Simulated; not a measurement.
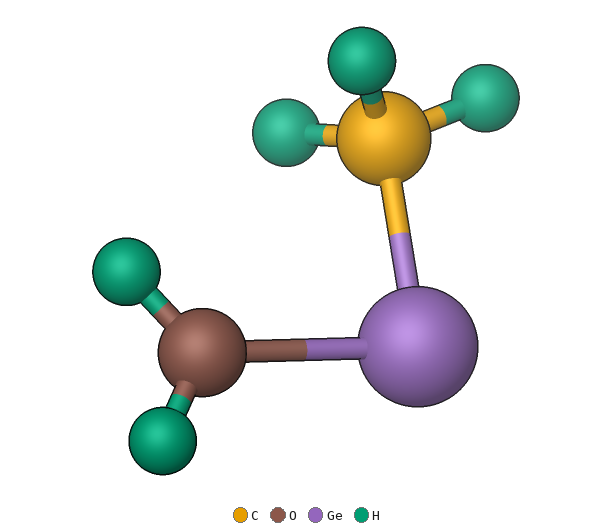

The picture comes from a calculation with the program.

The picture shows a molecular structure as a ball-and-stick model.

The species has charge +1 and is a spin singlet.

What does the picture show?

The species is CH₅GeO⁺. This geometry has Cs symmetry. Coordination: 1 C tetrahedral; 1 O trigonal planar; 1 Ge bent.

Time and hardware: the PBE0-D4/def2-TZVP run behind this (8 atoms in its input) took 36 s of wall time on 2 threads of Arm Neoverse V1. The host was shared with other jobs. The program was a development build.
